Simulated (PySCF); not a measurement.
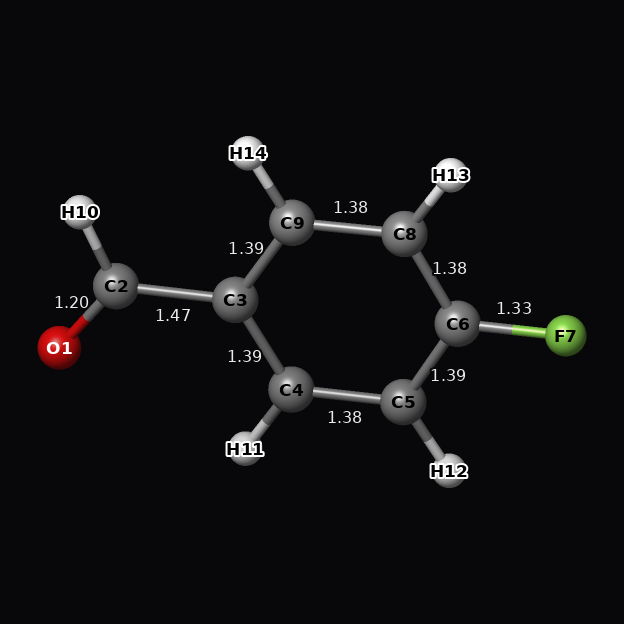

Bond lengths are marked in Å; every bond is drawn as one stick. The computed structure is the end point of a PBE0-D3(BJ)/def2-TZVP optimisation. No frequency run is at hand to confirm it as a minimum.

Assign a bond order to each marked bond.

Answer. O1–C2 double; C2–C3 single; C3–C4 aromatic; C3–C9 aromatic; C4–C5 aromatic; C5–C6 aromatic; C6–F7 single; C6–C8 aromatic; C8–C9 aromatic.

Give the structure as SMILES.

Answer. O=Cc1ccc(F)cc1

The PBE0-D3(BJ)/def2-TZVP geometry optimisation behind this took 4.6 min (wall time) on 2 threads of Intel Xeon Platinum 8375C. Shared host.
